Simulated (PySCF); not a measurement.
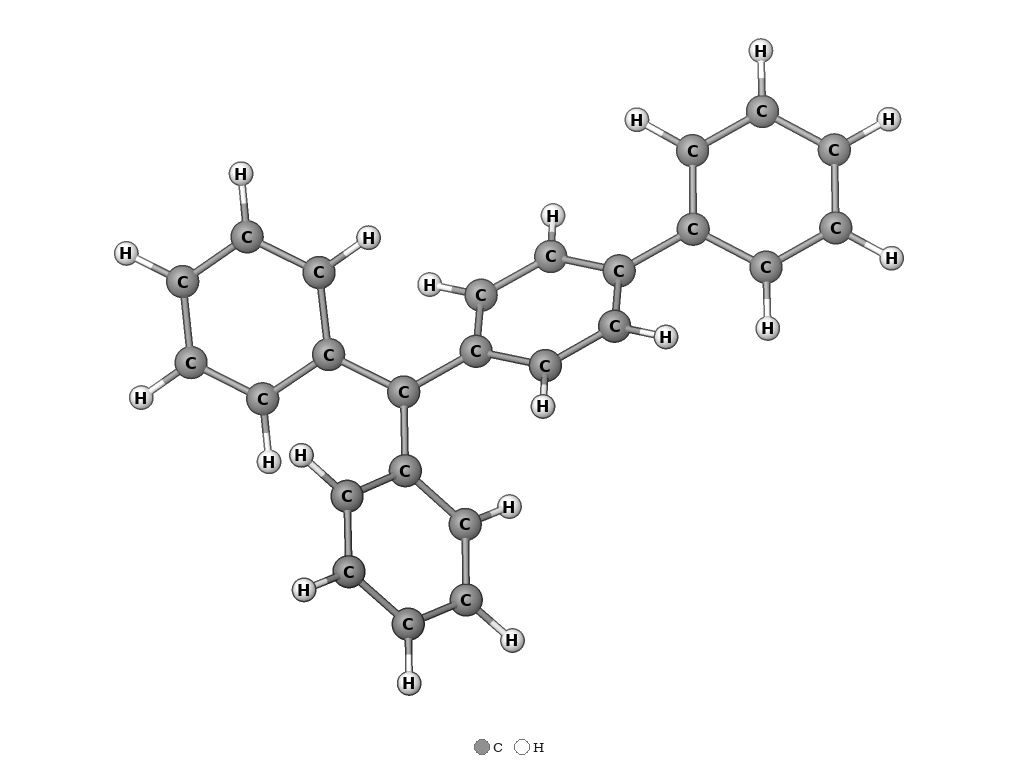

State: neutral, doublet. The computed structure is the end point of a GFN2-xTB optimisation. No frequency run is at hand to confirm it as a minimum. Properties computed with B3LYP/6-31G*, gas phase (PySCF 2.14.0).

What does the calculation give?

The species is C25H19 (`c1ccc([C](c2ccccc2)c2ccc(-c3ccccc3)cc2)cc1`).
- dipole moment: 0.11 D
- ⟨S²⟩ of the determinant: 0.777

Timing: the PySCF run behind this (44 atoms in its input) took 3.9 min on one thread of Arm Neoverse V1, with a peak memory of 0.63 GiB. The host was shared with other jobs, which can slow a run.
